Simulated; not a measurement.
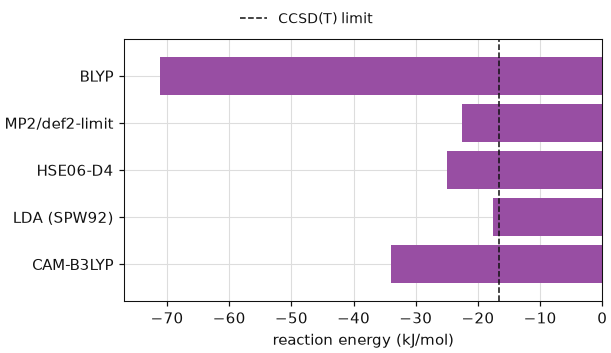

Electronic reaction energy of CH₆O₃Sn (C[O][SnH]([OH])[OH]) → CH₄O (CO) + SnH₂O₂ ([OH][Sn][OH]) [singlet] (SMILES in brackets) at several levels (functionals in def2-TZVPP unless a basis is named), isolated molecules at PBE0-D4 triple-zeta geometries, minima by their frequencies, no zero-point or thermal terms. The line is frozen-core CCSD(T) at the basis limit (MP2 extrapolated from triple and quadruple zeta, plus CCSD(T) less MP2 in a smaller set). No dispersion term is added to BLYP and CAM-B3LYP. Core potentials past Kr.

**What do zero-point energy and temperature add?**

Zero-point change 7.7 kJ/mol; at 298.15 K and 1 bar the CCSD(T) limit plus thermal terms gives an enthalpy of reaction of −9.5 and a free energy of −51.3 kJ/mol (harmonic PBE0-D4 modes, ideal gas).

**Give the values.**

```tsv
level	kJ/mol	less CCSD(T) limit
BLYP	−71.2	−54.5
MP2/def2-limit	−22.5	−5.8
HSE06-D4	−25.1	−8.4
LDA (SPW92)	−17.6	−1.0
CAM-B3LYP	−34.0	−17.4
CCSD(T) limit	−16.7	0.0
```

Caveats: outer-core shells are correlated without core-valence functions, which makes the correlated values less sure; spin-orbit coupling is left out, and with Sn it can shift these values; one conformer of each flexible molecule.
